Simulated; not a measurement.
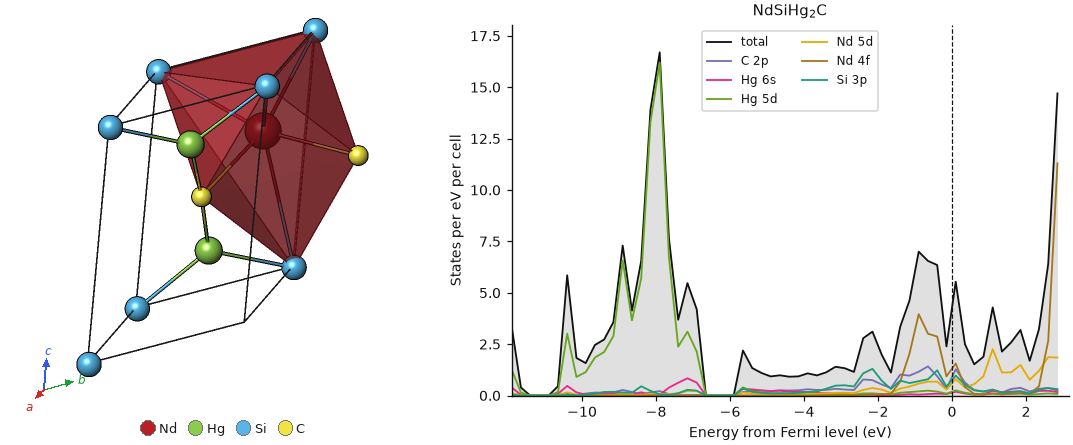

Density of states, beside the structure. Energies are counted from the Fermi level. The partial curves are projected on Löwdin-orthogonalised atomic shells.

Calculation on NdSiHg₂C (defect cell), 5 atoms in the cell.

Method: DFT with PBE, PAW plane waves, Ueff = 4.32 eV on Nd f, no spin polarisation, 4×5×3 k mesh, 420 eV cutoff, Fermi-Dirac smearing of 0.1 eV.

Question: What is the density of states at the Fermi level?

Answer: It is a metal. The density of states at the Fermi level isn't well fixed here: it changes fast, and within 0.3 eV it runs from 2.4 to 5.5 per eV and cell.

Question: Where is the centre of the Hg 5d band?

Answer: Over the range shown, the centre of the Hg 5d weight lies 8.0 eV below the Fermi level, and the shell is essentially full.

The open f shell carries no moment in this run, so this isn't likely the ground state. This magnetic state lies 602 meV an atom above the lowest one found. The atoms aren't at rest in this cell (largest force 3.2 eV/Å), so the relaxed material can differ. Spin-orbit coupling is left out, which matters for Hg and Nd.

Time and hardware: the run behind this (5 atoms in its input) took 87 s on one thread (processor not recorded). The program was a development build.
